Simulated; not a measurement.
# A look at Li₈Ca₄NiSi₃₄O₇₇ glass

A Li₈Ca₄NiSi₃₄O₇₇ glass at 2.53 g/cm³. 124 atoms were melted at 4000 K with the pair potential of Pedone and co-workers (2006) and cooled to 300 K at 10 K/ps. After that the atoms were relaxed with PBE in the fixed cell. The frame is the periodic cell; solids at its faces reach over the edge.

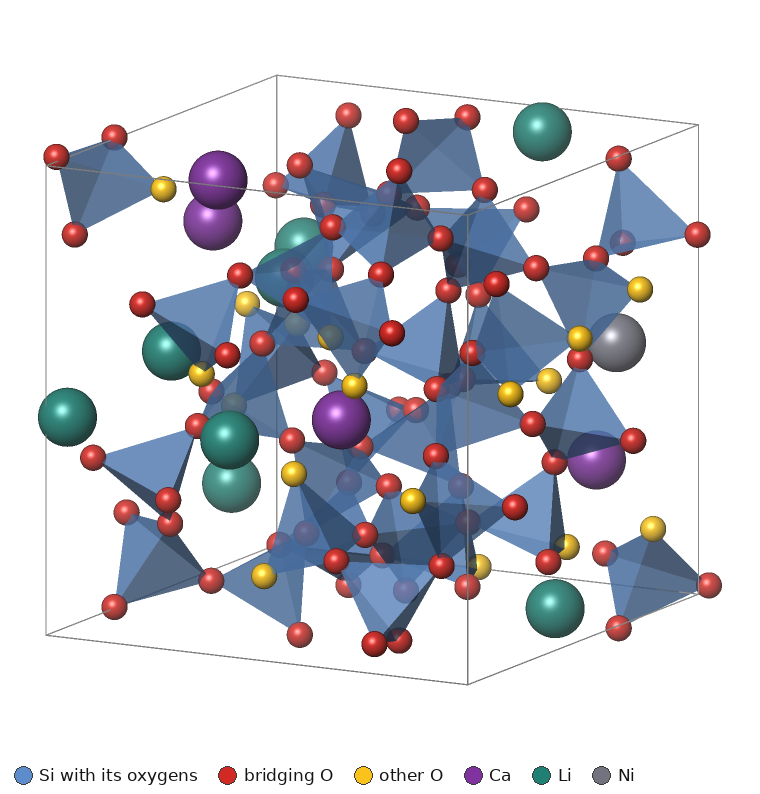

Each solid has a Si atom inside and that atom's oxygens at its corners. 60 of the 77 oxygens (red) bridge: they belong to two or more such atoms. The other 17 (yellow) don't. Neighbouring polyhedra share one corner each, never an edge.

Values given without a source come from calculations.

Cost of the run (relaxation of atoms, PBE, spin-polarised, Li8Ca4Si34NiO77, 124 atoms, k-mesh 1×1×1, cutoff 420 eV): 9.9 min of wall time on 4 threads of Arm Neoverse V1, shared host.
